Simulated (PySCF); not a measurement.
C$_{4}$H$_{12}$OSi$_{2}$ (SMILES [SiH3]COC1C[SiH2]C1)

Input

```
{"job": {"kind": "uv", "xc": "CAM-B3LYP", "basis": "def2-SVPD", "nstates": 8, "ntriplets": 3}, "charge": 0, "multiplicity": 1}
Si     3.297207     0.139165     0.303401
C      1.596152     0.631320    -0.390925
O      0.701761    -0.324090     0.141323
C     -0.611248    -0.239578    -0.352110
C     -1.457767    -1.430355     0.130621
Si    -2.910911    -0.263646     0.540430
C     -1.461464     0.930206     0.202992
H      3.246504     0.192916     1.762844
H      4.294000     1.087994    -0.204727
H      3.607201    -1.214581    -0.151470
H      1.295660     1.647880    -0.103381
H      1.574213     0.594680    -1.490197
H     -0.583689    -0.195867    -1.452700
H     -1.577411    -2.216170    -0.610416
H     -0.988254    -1.870430     1.007731
H     -3.972331    -0.237041    -0.467735
H     -3.456895    -0.305232     1.894906
H     -1.593337     1.756854    -0.491238
H     -1.009196     1.325224     1.111461
```

Run with:

```sh
OMP_NUM_THREADS=1 python probes_run.py task.json out
```

Geometry: GFN2-xTB.

The calculation used CAM-B3LYP/def2-SVPD, SCF density, gas phase (PySCF 2.14.0).

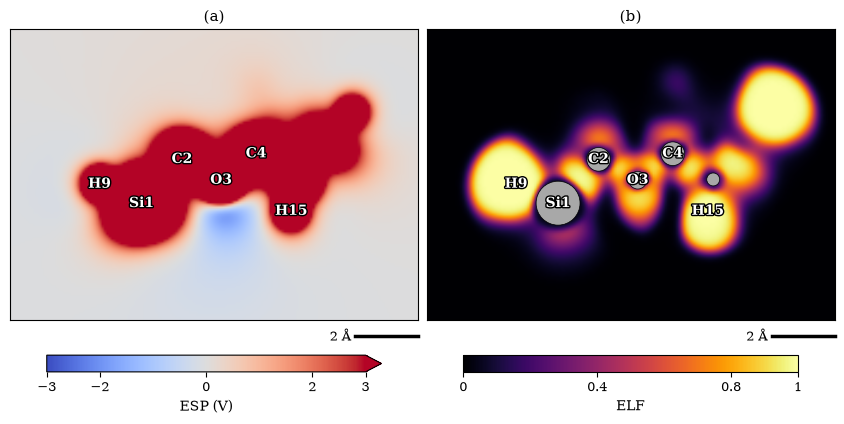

Figure 1. (a) molecular electrostatic potential; (b) electron localisation function on the plane of atoms C2, Si1 and H9. Grey discs cover the atomic cores in the ELF map.

**Interpret the plot.**

Atoms in the plane: Si, C, O and H.
C–O (1.41 Å): the ELF peaks at about 0.90 between the atoms; a polar covalent bond.
C–Si (1.90 Å): the ELF peaks at about 1 between the atoms, as expected for a covalent bond.
Si–H (1.47 Å): the ELF climbs to about 1 towards the hydrogen, as it does in any bond to H.
The ELF also peaks beside O3, away from the bonds: lone-pair regions.
In this plane, outside the dense part of the molecule, the potential is most negative (−1.8 V) near O3.

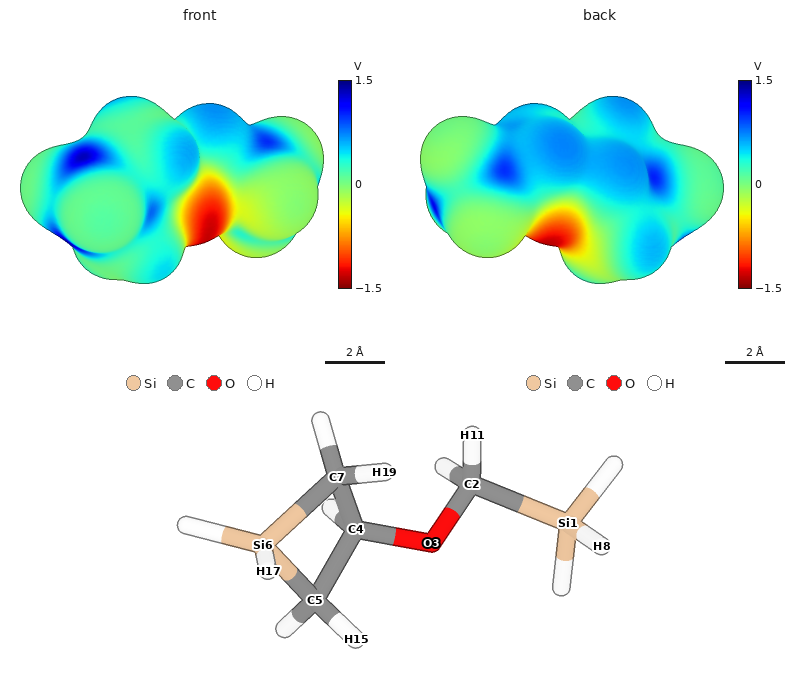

Figure 2. The electrostatic potential painted on the density surface at 0.002 e/bohr³, seen from the front and from behind; the colour scale runs from red (negative) to blue (positive). The bare structure is drawn below in the same view.

**Which sites attract a positive test charge, and which a negative one?**

A positive charge is drawn to the negative regions and a negative charge to the positive ones. The most negative region (about −1.3 V, or −30 kcal/mol for a unit charge) lies over O3, the most positive (about +1.2 V, or +28 kcal/mol for a unit charge) over Si6. O3 is a likely acceptor of a hydrogen bond.

**How polar is the molecule by this calculation?**

Its dipole moment is 1.29 D.

Run time: the TDDFT CAM-B3LYP/def2-SVPD run behind this (19 atoms in its input) took 2.3 min (wall time) on one thread of Arm Neoverse N1, with a peak memory of 1.1 GiB. The host was shared with other jobs.
